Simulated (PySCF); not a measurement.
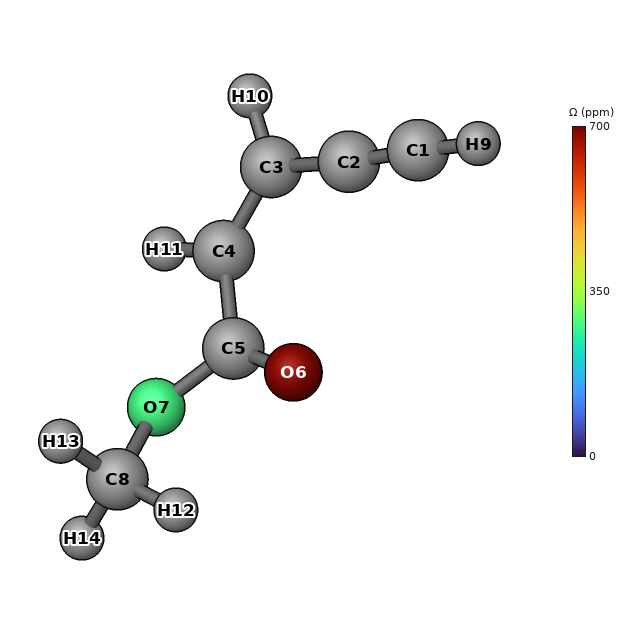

The O atoms are coloured by the span of their shielding tensor. Geometry: an image of a reaction path computed with GFN2-xTB, not a minimum. Method: GIAO PBE0/pcSseg-1 NMR shielding, non-relativistic, gas phase (PySCF 2.14.0). Principal shieldings σ11 ≤ σ22 ≤ σ33, span Ω = σ33 − σ11, skew κ = 3(σiso − σ22)/Ω.

Which O atom has the most anisotropic shielding?

O6, with a span of 684 ppm.

Give the shielding tensors of the O atoms.

```tsv
atom	σ11	σ22	σ33	σiso	Ω	κ
O6	−346.3	−266.7	338.1	−91.6	684.4	0.77
O7	−27.0	221.5	254.0	149.5	281.0	−0.77
```

Shieldings and span in ppm.

Timing: the PBE0/pcSseg-1 NMR shielding run behind this (14 atoms in its input) took 20 s (wall time) on one thread of Arm Neoverse V1, with a peak memory of 0.76 GiB. The host was shared with other jobs.
